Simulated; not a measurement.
## Simulated STM of Nb(100)-p(2x2)-N, hollow site

Wanted: filled- and empty-state images of Nb(100)-p(2x2)-N, hollow site.

Method: plane-wave DFT, PBE, built-in PAW, in the first sound run; inputs show where later runs differ.

## (1) Set-up

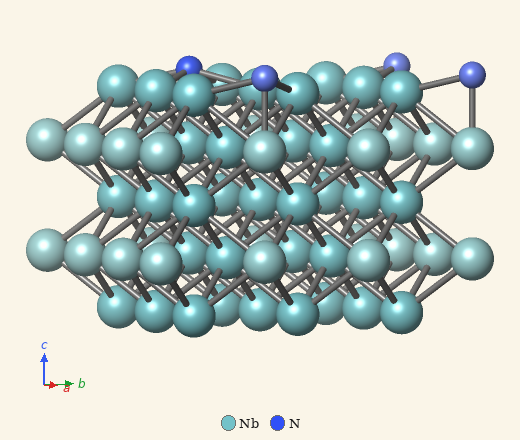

The starting structure, seen from the side, with the c axis up (niobium teal, nitrogen blue). Some periodic images of atoms are drawn too.

The cell holds 21 atoms: 20 Nb and 1 N. Its edges and angles: a = 6.600 Å, b = 6.600 Å, c = 24.146 Å, α = 90.0°, β = 90.0°, γ = 90.0°. Vacuum lies along c.

## (2) Relaxing the slab

The structure is relaxed first, because levels and dipoles at a surface follow the positions of the outer atoms.

File input.yaml:

```yaml
crystal:
  lattice:
    - [6.6, 0.0, 0.0]
    - [0.0, 6.6, 0.0]
    - [0.0, 0.0, 24.1462600113]
  atoms:
    - { symbol: Nb, position: [0.0, 0.0, 0.3520213895] }
    - { symbol: Nb, position: [0.0, 0.5, 0.3520213895] }
    - { symbol: Nb, position: [0.5, 0.0, 0.3520213895] }
    - { symbol: Nb, position: [0.5, 0.5, 0.3520213895] }
    - { symbol: Nb, position: [0.25, 0.25, 0.4203549533] }
    - { symbol: Nb, position: [0.25, 0.75, 0.4203549533] }
    - { symbol: Nb, position: [0.75, 0.25, 0.4203549533] }
    - { symbol: Nb, position: [0.75, 0.75, 0.4203549533] }
    - { symbol: Nb, position: [0.0, 0.0, 0.4886885172] }
    - { symbol: Nb, position: [0.0, 0.5, 0.4886885172] }
    - { symbol: Nb, position: [0.5, 0.0, 0.4886885172] }
    - { symbol: Nb, position: [0.5, 0.5, 0.4886885172] }
    - { symbol: Nb, position: [0.25, 0.25, 0.557022081] }
    - { symbol: Nb, position: [0.25, 0.75, 0.557022081] }
    - { symbol: Nb, position: [0.75, 0.25, 0.557022081] }
    - { symbol: Nb, position: [0.75, 0.75, 0.557022081] }
    - { symbol: Nb, position: [0.0, 0.0, 0.6253556448] }
    - { symbol: Nb, position: [0.0, 0.5, 0.6253556448] }
    - { symbol: Nb, position: [0.5, 0.0, 0.6253556448] }
    - { symbol: Nb, position: [0.5, 0.5, 0.6253556448] }
    - { symbol: "N", position: [0.25, 0.25, 0.6479786105] }
kpoints:
  mp_grid: { grid: [4, 4, 1] }
hamiltonian:
  xc: pbe
scf:
  occupations: { method: fermi_dirac, width: 0.1 }
  convergence: { dr2_threshold: 1.0e-08 }
efield:
  axis: 3
  dipole_correction: true
  ramp_position: 0.97
  ramp_width: 0.06
relax:
  f_tol: 0.015
  max_steps: 90
  constraints: [{ sites: [0, 1, 2, 3, 4, 5, 6, 7] }]
output:
  write_potential: true
  write_density: true
  volumetric_format: npy
```

The run is started by

```console
$ dft run input.yaml --threads 4 --pin off --max-ram 12288MiB --backend cpu --events-out ev --progress --plain --runs-dir out
```

Numbers of over 12 decimals in the logs are rounded to 6 here.

Output:

```text
Engine: dft, x86_64-unknown-linux-gnu
Pseudopotentials: kind: paw
Pseudopotential: Nb, paw, valence charge 13, recommended cutoff 420 eV (normal), Nb.paw
Pseudopotential: N, paw, valence charge 5, recommended cutoff 420 eV (normal), N.paw
Functional definition: PBE
  parameter kappa = 0.804
  parameter beta = 0.066725
  exchange = pbe_x(kappa = kappa, mu = beta*pi^2/3)
  correlation = pbe_c(beta = beta)
Crystal: 21 atoms, lattice volume = 1051.811 Å³
Basis set: ecut = 420 eV, 20513 PW (Γ), exchange–correlation on 90×90×324 points (8 copies of the dense FFT grid, shifted against one another)
Bands: 159, of which v1, the nominal top of the filled ones, is band 133 counted from 1 (132 counted from 0)
Symmetry: 8 space group operations
Space group: P4mm (ITA 99), of the structure as read, at distance tolerance 1.0e-4 Å
k-points: 6 of 16
Non-local potential: Nb, projectors of the file, l = 0: 3, l = 1: 2, l = 2: 2, l = 3: 1
Non-local potential: N, projectors of the file, l = 0: 2, l = 1: 2, l = 2: 1
PAW form: soft (Blöchl's): semilocal exchange-correlation on the pseudo side does not see the compensation charge
PAW one-centre angular grid: Nb, 590 points (default); XC on 64 Gauss nodes
PAW one-centre angular grid: N, 110 points (default); XC on 64 Gauss nodes
Initial density: superposition of atomic densities (neutral atoms: chi_scale 0, normalization atom), corrected by the library's trained network
Initial wavefunctions: pseudopotential atomic-orbital guess
Functional: x = pbe(κ = 0.804, μ = 0.219515), c = pbe(β = 0.066725)
SCF iter   1: F=—  HF=-91419.067204 eV  |F-HF|=—  |Δ(HF+E_count)|=         —  Δρ=8.67e-3  dr2=1.29e1  ethr=1.77e-3  p=-0.036 e·Å  D=-6.21e-3 V/Å  ΔV_dip=0.15 eV  dr2_dipole=1.86e0  V_vac-E_F(+/−)=4.18/4.03 eV  ⟨swp⟩=9.7  Hψ=4533  notcnv=0
efield: sawtooth ramp at fractional position 0.9700 (set: `efield.ramp_position`, or a place that a band, a saddle search or an elastic batch's reference lends), width 0.0600; the density the first Hamiltonian is built on has a dipole p = -0.036 e·Å; the dipole correction subtracts the counter field D = -6.21e-3 V/Å, which shifts the + side's vacuum level by +0.15 eV against the − side's; the planar-averaged density in the ramp window peaks in size at 3.0e-5 e/Å³
preconditioner: auto → LDOS  [metal: Δε(μ)=0.004 eV  Ē_g=3.271 eV  σ=0.100 eV  W_gap=0.01  n_scr=180 (ndim 8)  ℏωp=11.7 eV  f_vac=0.563  D(μ)=25.27/eV (n_scr^D=156)  β→1.0]
SCF iter   2: F=—  HF=-91418.771138 eV  |F-HF|=—  |Δ(HF+E_count)|=   2.96e-1  Δρ=4.94e-3  dr2=2.84e0  ethr=1.77e-3  p=-0.026 e·Å  D=-4.44e-3 V/Å  ΔV_dip=0.11 eV  dr2_dipole=2.01e-1  V_vac-E_F(+/−)=3.69/3.58 eV  ⟨swp⟩=3.0  Hψ=1386  notcnv=0
SCF iter   3: F=—  HF=-91418.681982 eV  |F-HF|=—  |Δ(HF+E_count)|=   8.92e-2  Δρ=7.02e-4  dr2=4.34e-2  ethr=1.07e-3  p=-0.013 e·Å  D=-2.31e-3 V/Å  ΔV_dip=0.06 eV  dr2_dipole=1.35e-2  V_vac-E_F(+/−)=3.77/3.71 eV  ⟨swp⟩=2.2  Hψ=1068  notcnv=0
SCF iter   4: F=—  HF=-91418.687519 eV  |F-HF|=—  |Δ(HF+E_count)|=   5.54e-3  Δρ=3.55e-4  dr2=5.06e-3  ethr=1.64e-5  p=-0.012 e·Å  D=-2.02e-3 V/Å  ΔV_dip=0.05 eV  dr2_dipole=2.25e-4  V_vac-E_F(+/−)=3.75/3.70 eV  ⟨swp⟩=2.2  Hψ=1291  notcnv=0
SCF iter   5: F=—  HF=-91418.687274 eV  |F-HF|=—  |Δ(HF+E_count)|=   2.45e-4  Δρ=8.41e-5  dr2=2.06e-4  ethr=1.91e-6  p=-0.009 e·Å  D=-1.59e-3 V/Å  ΔV_dip=0.04 eV  dr2_dipole=6.35e-5  V_vac-E_F(+/−)=3.74/3.70 eV  ⟨swp⟩=2.0  Hψ=1299  notcnv=0
SCF iter   6: F=—  HF=-91418.687307 eV  |F-HF|=—  |Δ(HF+E_count)|=   3.35e-5  Δρ=4.38e-5  dr2=7.01e-5  ethr=7.77e-8  p=-0.008 e·Å  D=-1.36e-3 V/Å  ΔV_dip=0.03 eV  dr2_dipole=1.86e-5  V_vac-E_F(+/−)=3.74/3.71 eV  ⟨swp⟩=3.2  Hψ=1429  notcnv=0
SCF iter   7: F=—  HF=-91418.687433 eV  |F-HF|=—  |Δ(HF+E_count)|=   1.26e-4  Δρ=1.51e-5  dr2=4.91e-6  ethr=2.65e-8  p=-0.007 e·Å  D=-1.14e-3 V/Å  ΔV_dip=0.03 eV  dr2_dipole=3.55e-8  V_vac-E_F(+/−)=3.74/3.72 eV  ⟨swp⟩=2.2  Hψ=1285  notcnv=0
SCF iter   8: F=—  HF=-91418.687839 eV  |F-HF|=—  |Δ(HF+E_count)|=   4.06e-4  Δρ=7.14e-6  dr2=1.16e-6  ethr=1.85e-9  p=-0.006 e·Å  D=-1.06e-3 V/Å  ΔV_dip=0.03 eV  dr2_dipole=2.64e-8  V_vac-E_F(+/−)=3.74/3.72 eV  ⟨swp⟩=3.0  Hψ=1571  notcnv=0
SCF iter   9: F=—  HF=-91418.687839 eV  |F-HF|=—  |Δ(HF+E_count)|=   1.89e-7  Δρ=2.02e-6  dr2=1.21e-7  ethr=4.37e-10  p=-0.006 e·Å  D=-1.03e-3 V/Å  ΔV_dip=0.02 eV  dr2_dipole=1.97e-9  V_vac-E_F(+/−)=3.74/3.72 eV  ⟨swp⟩=2.0  Hψ=1270  notcnv=0
SCF iter  10: F=—  HF=-91418.687839 eV  |F-HF|=—  |Δ(HF+E_count)|=   5.07e-8  Δρ=5.74e-7  dr2=1.29e-8  ethr=4.55e-11  p=-0.006 e·Å  D=-1.02e-3 V/Å  ΔV_dip=0.02 eV  dr2_dipole=2.05e-9  V_vac-E_F(+/−)=3.74/3.72 eV  ⟨swp⟩=2.3  Hψ=1327  notcnv=0
SCF iter  11: F=-91418.687839 eV  HF=-91418.687839 eV  |F-HF|=4.22e-10  |Δ(HF+E_count)|=   6.24e-9  Δρ=2.07e-7  dr2=9.44e-10  ethr=3.77e-12  p=-0.006 e·Å  D=-1.01e-3 V/Å  ΔV_dip=0.02 eV  dr2_dipole=2.53e-11  V_vac-E_F(+/−)=3.74/3.72 eV  ⟨swp⟩=10.0  Hψ=6278  notcnv=0
SCF 1 converged in 11 iterations: F = -91418.687839 eV  dr2 = 9.44e-10
  greatest PAW one-centre occupation: 0.998 electrons in one spin orbital (limit 2), on the Nb atom at site 4 (counted from 0), in its partial waves of l = 0
relax step   1: F+E_penalty+E_count = -91418.68783923 eV  Δ(F+E_penalty+E_count) = +0.000e0 eV  max|allowed force component| = 1.181e0 eV/Å  Δτ_max = 0.0000 Å  (11 SCF iters, accepted)
Initial density: handed on by an earlier stage of this run
Initial wavefunctions: those handed on with the density
SCF iter   1: F=—  HF=-91420.051226 eV  |F-HF|=—  |Δ(HF+E_count)|=         —  Δρ=1.39e-2  dr2=9.92e0  ethr=3.10e-3  p=-0.006 e·Å  D=-1.01e-3 V/Å  ΔV_dip=0.02 eV  dr2_dipole=1.80e0  V_vac-E_F(+/−)=3.79/3.77 eV  ⟨swp⟩=6.7  Hψ=2597  notcnv=0
efield: sawtooth ramp at fractional position 0.9700 (set: `efield.ramp_position`, or a place that a band, a saddle search or an elastic batch's reference lends), width 0.0600; the density the first Hamiltonian is built on has a dipole p = -0.006 e·Å; the dipole correction subtracts the counter field D = -1.01e-3 V/Å, which shifts the + side's vacuum level by +0.02 eV against the − side's; the planar-averaged density in the ramp window peaks in size at 1.1e-6 e/Å³
preconditioner: auto → LDOS  [metal: Δε(μ)=0.031 eV  Ē_g=3.331 eV  σ=0.100 eV  W_gap=0.08  n_scr=180 (ndim 8)  ℏωp=11.7 eV  f_vac=0.565  D(μ)=23.59/eV (n_scr^D=130)  β→1.0]
SCF iter   2: F=—  HF=-91419.568388 eV  |F-HF|=—  |Δ(HF+E_count)|=   4.83e-1  Δρ=5.20e-3  dr2=7.39e-1  ethr=3.10e-3  p=0.011 e·Å  D=1.95e-3 V/Å  ΔV_dip=-0.05 eV  dr2_dipole=5.02e-3  V_vac-E_F(+/−)=3.69/3.74 eV  ⟨swp⟩=2.2  Hψ=1567  notcnv=0
[...]
relax step   5: F+E_penalty+E_count = -91419.70524301 eV  Δ(F+E_penalty+E_count) = -2.894e-3 eV  max|allowed force component| = 3.860e-2 eV/Å  Δτ_max = 0.0172 Å  (8 SCF iters, accepted)
SCF iter   1: F=—  HF=-91419.704718 eV  |F-HF|=—  |Δ(HF+E_count)|=         —  Δρ=1.34e-4  dr2=4.87e-4  ethr=3.91e-6  p=0.031 e·Å  D=5.42e-3 V/Å  ΔV_dip=-0.13 eV  dr2_dipole=4.18e-5  V_vac-E_F(+/−)=3.59/3.72 eV  ⟨swp⟩=2.0  Hψ=1487  notcnv=0
efield: sawtooth ramp at fractional position 0.9700 (set: `efield.ramp_position`, or a place that a band, a saddle search or an elastic batch's reference lends), width 0.0600; the density the first Hamiltonian is built on has a dipole p = 0.031 e·Å; the dipole correction subtracts the counter field D = 5.42e-3 V/Å, which shifts the + side's vacuum level by -0.13 eV against the − side's; the planar-averaged density in the ramp window peaks in size at 1.5e-6 e/Å³
preconditioner: auto → LDOS  [metal: Δε(μ)=0.040 eV  Ē_g=3.315 eV  σ=0.100 eV  W_gap=0.10  n_scr=180 (ndim 8)  ℏωp=11.7 eV  f_vac=0.564  D(μ)=25.16/eV (n_scr^D=154)  β→1.0]
SCF iter   2: F=—  HF=-91419.704681 eV  |F-HF|=—  |Δ(HF+E_count)|=   3.73e-5  Δρ=4.75e-5  dr2=4.82e-5  ethr=1.84e-7  p=0.031 e·Å  D=5.39e-3 V/Å  ΔV_dip=-0.13 eV  dr2_dipole=3.21e-7  V_vac-E_F(+/−)=3.59/3.72 eV  ⟨swp⟩=2.0  Hψ=1413  notcnv=0
SCF iter   3: F=—  HF=-91419.704945 eV  |F-HF|=—  |Δ(HF+E_count)|=   2.64e-4  Δρ=1.92e-5  dr2=1.09e-5  ethr=1.82e-8  p=0.031 e·Å  D=5.41e-3 V/Å  ΔV_dip=-0.13 eV  dr2_dipole=9.27e-10  V_vac-E_F(+/−)=3.59/3.72 eV  ⟨swp⟩=3.0  Hψ=1829  notcnv=0
SCF iter   4: F=—  HF=-91419.705358 eV  |F-HF|=—  |Δ(HF+E_count)|=   4.13e-4  Δρ=5.27e-6  dr2=5.46e-7  ethr=4.11e-9  p=0.031 e·Å  D=5.41e-3 V/Å  ΔV_dip=-0.13 eV  dr2_dipole=6.64e-10  V_vac-E_F(+/−)=3.59/3.72 eV  ⟨swp⟩=2.8  Hψ=1468  notcnv=0
SCF iter   5: F=—  HF=-91419.705358 eV  |F-HF|=—  |Δ(HF+E_count)|=   7.20e-9  Δρ=1.61e-6  dr2=4.80e-8  ethr=2.06e-10  p=0.031 e·Å  D=5.41e-3 V/Å  ΔV_dip=-0.13 eV  dr2_dipole=6.37e-10  V_vac-E_F(+/−)=3.59/3.72 eV  ⟨swp⟩=3.0  Hψ=1454  notcnv=0
SCF iter   6: F=-91419.705358 eV  HF=-91419.705358 eV  |F-HF|=3.06e-9  |Δ(HF+E_count)|=   4.23e-8  Δρ=6.33e-7  dr2=6.82e-9  ethr=3.77e-12  p=0.031 e·Å  D=5.41e-3 V/Å  ΔV_dip=-0.13 eV  dr2_dipole=1.26e-10  V_vac-E_F(+/−)=3.59/3.72 eV  ⟨swp⟩=10.0  Hψ=6924  notcnv=0
SCF 6 converged in 6 iterations: F = -91419.705358 eV  dr2 = 6.82e-9
relax step   6: F+E_penalty+E_count = -91419.70535773 eV  Δ(F+E_penalty+E_count) = -1.147e-4 eV  max|allowed force component| = 8.327e-3 eV/Å  Δτ_max = 0.0039 Å  (6 SCF iters, accepted)
NSCF: frozen V_eff on 6 k-points
the band table was solved once a step of the walk had ended and its energy, with any forces and stress, was formed, with the checks that follow a solve (3859 applications of the Hamiltonian). They found nothing against the state; the energy, forces and stress were not computed again (output.eigenvalues in the input reference)
WARN: The output density's exchange-correlation potential varies sharply where the density is thin. Do not read a vacuum level from v_tot or v_xc, or from such a field of the output density. On a cell that repeats whose density bears no net charge and no dipole along the vacuum's axis use v_es (v_loc + v_h of the components); under efield.dipole_correction with no amplitude use v_es + v_field, which holds any externa [...]
SCF converged after 6 iterations
Free energy (F): -91419.705358 eV
Harris-Foulkes:  -91419.705358 eV  (|F-HF|=3.06e-9)
Internal energy: -91418.857312 eV  (E = F + TS)
E sigma→0 (E₀):  -91419.281335 eV
Entropy (-TS):   -0.848045 eV (-40.383 meV/atom)
Fermi energy:    3.958354 eV
Dipole field:    D = 0.005419 V/Å  (p = 0.031502 e·Å, saw-weighted, corrected)
Work function:   Φ+ = 3.5941 eV   Φ− = 3.7250 eV
Levels:          The Fermi level and band energies are counted from a zero that moves with the ramp; work functions are not
--- Per-component energies (eV) ---
  E_band       = -5036.946652
  E_kinetic    = 7992.703773
  E_local      = -268138.949205  (includes V_loc(G=0)·N_el)
  E_nonlocal   = 2448.999322
  E_hartree    = 129570.900869
  E_xc         = -3552.543003
  E_vxc        = -4310.359741  (∫ρ·V_xc dr)
  E_paw        = -61595.237652  (= ΣΔE_a)
  E_vpaw       = -2171.450195  (= ΣTr[D̂ρ^β])
  E_aug_tail   = 0.000228  (compensation charges beyond the density's cutoff)
  E_efield     = 0.000085  (sawtooth field / dipole correction)
  E_vefield    = 0.298014  (∫n·V_field dr)
  E_ewald      = 101855.268270
  E_smearing   = -0.848045  (= −TS)
  E_closure    = 0.000000  (closes the sum)
  Σ components = -91419.705358   (vs F -91419.705358, Δ=0.00e0)
--- Forces (eV/Å), atoms counted from 1 ---
  atom   1  Nb     0.02197460     0.02197460     1.14808652
  atom   2  Nb     0.02197460    -0.02197460     1.14808652
  atom   3  Nb    -0.02197460     0.02197460     1.14808652
  atom   4  Nb    -0.02197460    -0.02197460     1.14808652
  atom   5  Nb     0.00000000     0.00000000    -1.49582416
  atom   6  Nb     0.00000000     0.00000000    -1.09242348
  atom   7  Nb     0.00000000     0.00000000    -1.09242348
  atom   8  Nb     0.00000000     0.00000000    -0.91370220
  atom   9  Nb     0.00113659     0.00113659     0.00051336
  atom  10  Nb     0.00113659    -0.00113659     0.00051336
  atom  11  Nb    -0.00113659     0.00113659     0.00051336
  atom  12  Nb    -0.00113659    -0.00113659     0.00051336
  atom  13  Nb    -0.00000000     0.00000000    -0.00832665
  atom  14  Nb     0.00000000     0.00000000     0.00155313
  atom  15  Nb     0.00000000     0.00000000     0.00155313
  atom  16  Nb     0.00000000     0.00000000     0.00334285
  atom  17  Nb     0.00034791     0.00034791     0.00047789
  atom  18  Nb     0.00034791    -0.00034791     0.00047789
  atom  19  Nb    -0.00034791     0.00034791     0.00047789
  atom  20  Nb    -0.00034791    -0.00034791     0.00047789
  atom  21  N     -0.00000000     0.00000000    -0.00004913
  max |Σ_I F_I| component: 1.11e-5 eV/Å
--- Band table (eV; the first three rows and the last of 6) ---
  k-point 0: bands = [... 129 lower, 4.1567, 4.1567, 4.1817, 4.3111, 4.3111, 4.3801, 4.3801, 4.4003, ... 22 higher]
  k-point 1: bands = [... 129 lower, 3.8892, 3.9196, 3.9707, 4.1263, 4.2507, 4.3071, 4.3987, 4.4286, ... 22 higher]
  k-point 2: bands = [... 129 lower, 3.7539, 3.8642, 3.9214, 3.9303, 3.9733, 4.0855, 4.1813, 4.2069, ... 22 higher]
  k-point 5: bands = [... 129 lower, 3.2823, 3.3134, 3.3134, 3.3940, 3.3940, 3.4874, 3.6093, 4.2322, ... 22 higher]
--- Relaxed structure (6 steps of the walk, 6 accepted, 0 SCFs on fresh bases) ---
  F+E_penalty+E_count = -91419.70535773 eV   max|allowed force component| = 8.327e-3 eV/Å
  atoms:
    - { symbol: Nb, position: [0.0, 0.0, 0.352021] }
    - { symbol: Nb, position: [0.0, 0.5, 0.352021] }
    - { symbol: Nb, position: [0.5, 0.0, 0.352021] }
    - { symbol: Nb, position: [0.5, 0.5, 0.352021] }
    - { symbol: Nb, position: [0.25, 0.25, 0.420355] }
    - { symbol: Nb, position: [0.25, 0.750000, 0.420355] }
    - { symbol: Nb, position: [0.750000, 0.25, 0.420355] }
    - { symbol: Nb, position: [0.750000, 0.750000, 0.420355] }
    - { symbol: Nb, position: [-0.0037959, -0.0037959, 0.488672] }
    - { symbol: Nb, position: [-0.0037959, 0.503796, 0.488672] }
    - { symbol: Nb, position: [0.503796, -0.0037959, 0.488672] }
    - { symbol: Nb, position: [0.503796, 0.503796, 0.488672] }
    - { symbol: Nb, position: [0.25, 0.25, 0.549568] }
    - { symbol: Nb, position: [0.25, 0.750000, 0.560641] }
    - { symbol: Nb, position: [0.750000, 0.25, 0.560641] }
    - { symbol: Nb, position: [0.750000, 0.750000, 0.561681] }
    - { symbol: Nb, position: [0.022333, 0.022333, 0.623371] }
    - { symbol: Nb, position: [0.022333, 0.477667, 0.623371] }
    - { symbol: Nb, position: [0.477667, 0.022333, 0.623371] }
    - { symbol: Nb, position: [0.477667, 0.477667, 0.623371] }
    - { symbol: N, position: [0.25, 0.25, 0.642244] }
```

Run time: 72 s. Hardware: 4 threads of Intel Xeon 6975P-C (Granite Rapids), shared host; peak memory 3.2 GiB; 4.6 min of CPU time.

This run has no spin polarisation although its electron count is odd.

Step by step:

```tsv
step	energy less that of the first step (eV)	largest force component (eV/Å)
1	0.0000	1.1811
2	-0.8101	1.0763
3	-0.9929	0.2407
4	-1.0145	0.0925
5	-1.0174	0.0386
6	-1.0175	0.0083
```

The run keeps the 8 symmetry operations that it works with, so distortions that break them were not tested.

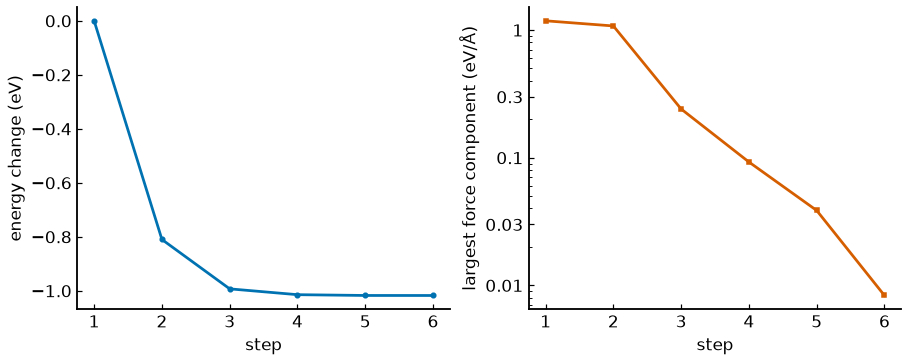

Energy and largest force along the relaxation.

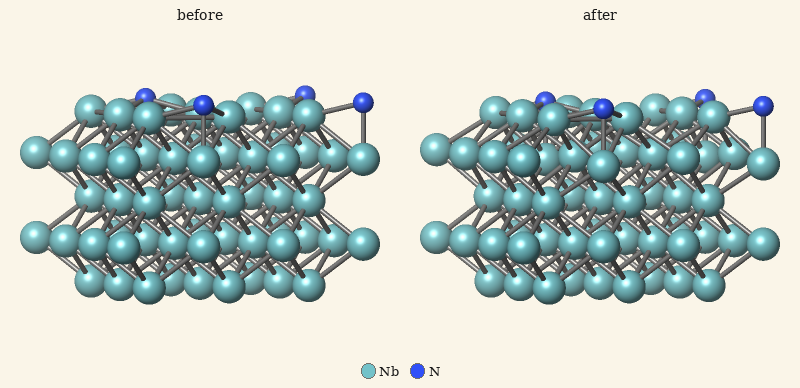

Before and after, at one scale.

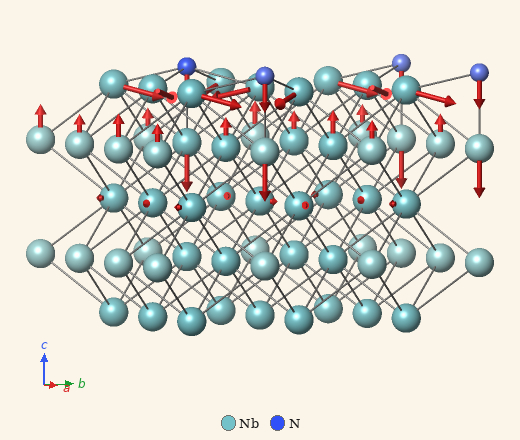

Displacements in the relaxation, exaggerated; the longest in the cell stands for 0.21 Å. Some periodic images of atoms are drawn too.

The atoms that moved most (Å):

```tsv
atom	dx	dy	dz	length
Nb20	-0.147	-0.147	-0.048	0.214
Nb19	-0.147	0.147	-0.048	0.214
Nb18	0.147	-0.147	-0.048	0.214
Nb17	0.147	0.147	-0.048	0.214
Nb13	0.000	0.000	-0.180	0.180
N21	0.000	0.000	-0.138	0.138
Nb16	0.000	0.000	0.113	0.113
Nb14	0.000	0.000	0.087	0.087
```

Final coordinates:

```cif
data_structure
_symmetry_space_group_name_H-M 'P 1'
_symmetry_Int_Tables_number 1
_cell_length_a 6.6000
_cell_length_b 6.6000
_cell_length_c 24.1463
_cell_angle_alpha 90.000
_cell_angle_beta 90.000
_cell_angle_gamma 90.000
_cell_volume 1051.81
loop_
_atom_site_label
_atom_site_type_symbol
_atom_site_fract_x
_atom_site_fract_y
_atom_site_fract_z
_atom_site_occupancy
Nb1 Nb 0.00000 0.00000 0.35202 1
Nb2 Nb 0.00000 0.50000 0.35202 1
Nb3 Nb 0.50000 0.00000 0.35202 1
Nb4 Nb 0.50000 0.50000 0.35202 1
Nb5 Nb 0.25000 0.25000 0.42035 1
Nb6 Nb 0.25000 0.75000 0.42035 1
Nb7 Nb 0.75000 0.25000 0.42035 1
Nb8 Nb 0.75000 0.75000 0.42035 1
Nb9 Nb 0.99620 0.99620 0.48867 1
Nb10 Nb 0.99620 0.50380 0.48867 1
Nb11 Nb 0.50380 0.99620 0.48867 1
Nb12 Nb 0.50380 0.50380 0.48867 1
Nb13 Nb 0.25000 0.25000 0.54957 1
Nb14 Nb 0.25000 0.75000 0.56064 1
Nb15 Nb 0.75000 0.25000 0.56064 1
Nb16 Nb 0.75000 0.75000 0.56168 1
Nb17 Nb 0.02233 0.02233 0.62337 1
Nb18 Nb 0.02233 0.47767 0.62337 1
Nb19 Nb 0.47767 0.02233 0.62337 1
Nb20 Nb 0.47767 0.47767 0.62337 1
N21 N 0.25000 0.25000 0.64224 1
```

Numbers from this step:

```
energy at zero smearing        : -91419.2813 eV
work function, upper face      : 3.594 eV
work function, lower face      : 3.725 eV
dipole along the normal        : 0.03150 e·Å
step between the vacuum levels : -0.1309 eV
```

The relaxation took 6 steps and lowered the energy by 1.0 eV; the largest force on the free atoms ends at 0.0083 eV/Å.

The work function of the upper face is 3.59 eV.

(Part 1 of 3 ends here.)

[Logs are printed without paths, hosts, clocks, repeated set-up lines and the standing remarks that a program may print on its own settings, such as how far it seeks lower states.]

[Hosts, paths, dates, database ids (printed as entryN), source tags and the programs' standing remarks are cut or masked in the printed files.]
